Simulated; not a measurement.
## Single-point calculation of SnF$_{3}$

SnF$_{3}$, multiplicity 2, computed with B2PLYP/def2-SVP, UKS, core potentials def2-SVP.

The geometry was optimised with B3LYP/def2-SVP.

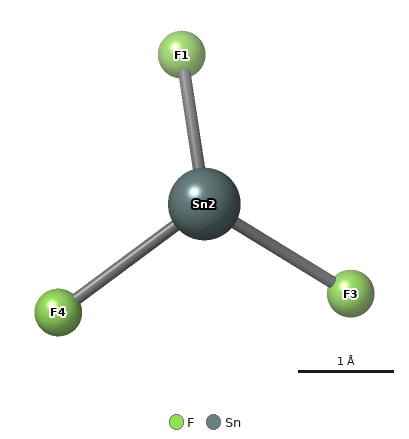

Fig. 1: The structure as given in the input (ball-and-stick view, seen at a tilt; atoms are numbered from 1 in the order of the input). Sticks mark near contacts. Bond lengths as drawn: F–Sn 1.95 Å.

Input file
```yaml
crystal:
  periodic: [false, false, false]
  atoms:
    - symbol: F
      position_ang: [0.148525, -0.900609, 1.678727]
    - symbol: Sn
      position_ang: [-0.057621, 0.056003, -0.003940]
    - symbol: F
      position_ang: [-0.468084, -1.298627, -1.340149]
    - symbol: F
      position_ang: [1.712280, 0.729533, -0.454238]
basis:
  gaussian:
    orbitals: def2-SVP
magnetization:
  spin_polarized: true
  initial_magnetization: 1
hamiltonian:
  xc: {name: B2PLYP}
correlation:
  frozen_orbitals: {F: 1, Sn: 4}
```

Machine: 1 thread of Arm Neoverse V2, 24 GiB of memory available, shared host.

Run as:
```bash
dft run run.yaml --threads 1 --pin off --max-ram 3480MiB --events-out events.jsonl --progress --plain --runs-dir runs
```

What the program printed
```
Functional definition: B2PLYP
  name "B2PLYP"
  parameter a = 0.53
  parameter c = 0.27
  exchange = (1 - a)*b88_x + a*exact_x
  correlation = (1 - c)*lyp_c + c*(mp2_os + mp2_ss)
720 factors; integrals over basis functions are off by at most 1.7e-4 eV
mean field evaluation 1: about -13951.9329 eV, gradient 3.8e1 eV
mean field evaluation 2: about -13951.9833 eV, gradient 3.8e1 eV
mean field evaluation 4: about -13957.4465 eV, gradient 1.2e0 eV
mean field evaluation 8: about -13957.4828 eV, gradient 2.8e-2 eV
mean field evaluation 16: about -13957.4829 eV, gradient 1.3e-4 eV
mean field -13957.48286851 eV, -512.9280346962 hartree, gradient 2.4e-6 eV, S^2 0.757771; 0 other end points of the search recorded, 0 dependent functions left out
7 core orbitals not correlated: weight in the atoms' cores, before any rotation towards them, 1.000 or more for the frozen orbitals, at most 0.000 for the correlated occupied ones
reference -13957.48299408 eV, -512.9280393105 hartree; 18, 17 occupied and 43, 44 virtual orbitals, 720 factors
second order -21.89950208 eV of doubles, -0.00000000 eV of singles
Total energy: -13963.39585964 eV, -513.1453331120 hartree
```

Key numbers

- outcome: converged
- total energy: −513.145333 hartree
- SCF energy: −512.928039 hartree
- basis functions: 68
- ⟨S²⟩: 0.758
- SCF solution under orbital rotations: stable
- wall time: 3.6 s
- peak memory: 0.17 GiB
